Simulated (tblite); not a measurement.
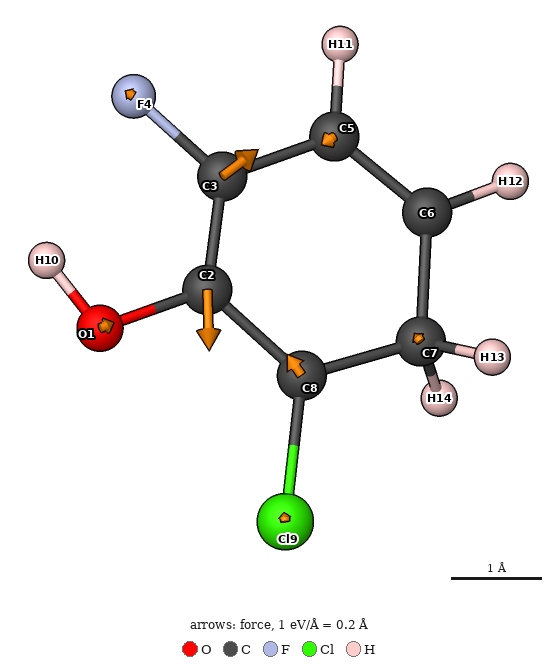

Starting geometry of C6H5ClFO (multiplicity 2) with the computed forces as orange arrows. A ball-and-stick model, seen at a tilt.

Level of theory: tblite, GFN2-xTB geometry optimisation, gas phase. 

### What follows when this structure is relaxed?

It isn't relaxed: the largest force vector, on C2, is 3.58 eV/Å. The final displacements follow the starting forces only in part (cosine between the two patterns 0.71). The energy falls by 0.201 eV in 16 geometry steps. The largest move after the best rigid fit is that of Cl9, 0.048 Å. By element the largest moves are Cl 0.048 Å, C 0.043 Å, O 0.032 Å, F 0.025 Å, H 0.025 Å. Near-neighbour distances that change, for instance: C2–C8 1.432 → 1.370 Å, C2–C3 1.350 → 1.408 Å, C3–C5 1.452 → 1.399 Å, O1–C2 1.386 → 1.355 Å. Bond angles that change, for instance: C2–C3–F4 120.4° → 117.2°, O1–C2–C8 117.6° → 120.7°, H13–C7–H14 107.3° → 104.8°.

Timing: the GFN2-xTB geometry optimisation behind this (14 atoms in its input) took 0.09 s on one thread of Arm Neoverse V2, with a peak memory of 0.17 GiB. The host was shared, so the time is rough.
